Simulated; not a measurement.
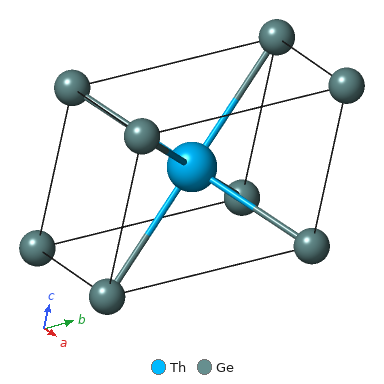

System: a slab cut from ThGe (slab content Th₄Ge₄), space group Fm-3m (No. 225). The picture shows the bulk cell.

The given structure:
```yaml
crystal:
  lattice:
    - [0.00000, 3.00660, 3.00660]
    - [3.00660, 0.00000, 3.00660]
    - [3.00660, 3.00660, 0.00000]
  atoms:
    - { symbol: Th, position: [0.50000, 0.50000, 0.50000] }
    - { symbol: Ge, position: [0.00000, 0.00000, 0.00000] }
```

How it was computed, with an electronic-structure code: spacing and rumpling of the atomic planes of a slab cut from the relaxed bulk cell along the Miller plane (conventional indices), bottom to top, after all atoms relax, plane waves with PAW datasets, Γ-centred k mesh. Level: PBEsol, no spin polarisation.

space group in which the indices count 225; Miller index h 1; Miller index k 0; Miller index l 0; top plane ThGe; bottom plane ThGe; planes 4; surface cell (1, 1); slab thickness as cut 9.02 Å; vacuum 15 Å; surface area 18.08 Å²; surface a 4.252 Å; surface b 4.252 Å; surface angle 90 °; slab atoms 8; wave cutoff 420 eV; k mesh 8×8×1; occupations Gaussian; smearing width 0.1 eV; boundary dipole corrected.

Predict the spacing change of each pair of planes. The cases: 1–2; 2–3; 3–4.

1–2 gives −0.029 Å, 3–4 −0.029 Å and 2–3 −0.014 Å.

| pair of planes | spacing change (Å) | spacing to next (Å) |
| --- | --- | --- |
| 1–2 | −0.029 | 2.978 |
| 2–3 | −0.014 | 2.993 |
| 3–4 | −0.029 | 2.978 |

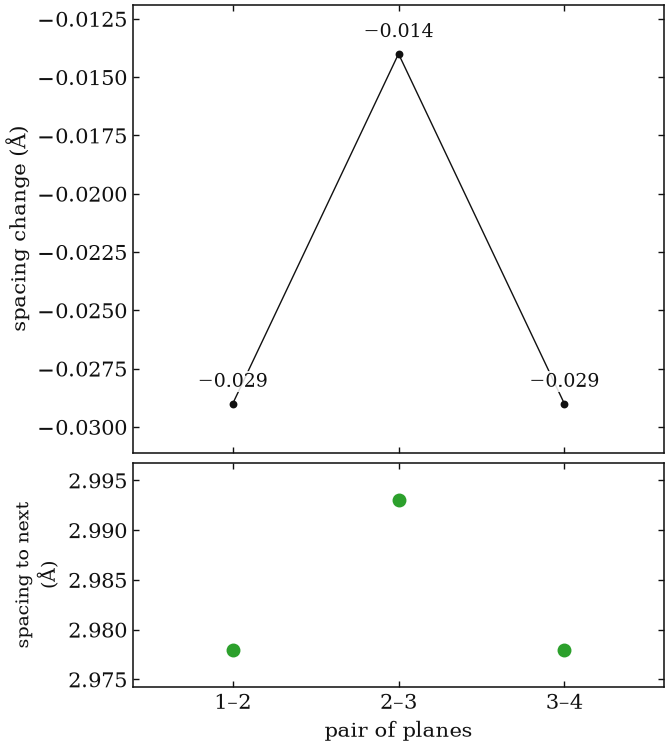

Keep in mind: f shell without a Hubbard U; k mesh lowers the symmetry in the bulk run; no spin-orbit coupling, which matters for these elements; xc potential rough in thin density.

Wall-clock times: PBEsol single point (3 runs, 2 to 8 atoms), 1.6 to 27 s each; PBEsol relaxation (8 atoms), 2.1 min. They ran on 2 threads of Arm Neoverse V2. Launch command: `dft run input.yaml --threads 2 --pin off --max-ram 4096MiB --backend cpu --events-out ev --progress --plain --runs-dir out`. The times give a sense of scale, and aren't a controlled comparison. The hosts were shared with other jobs. The program was a development build.
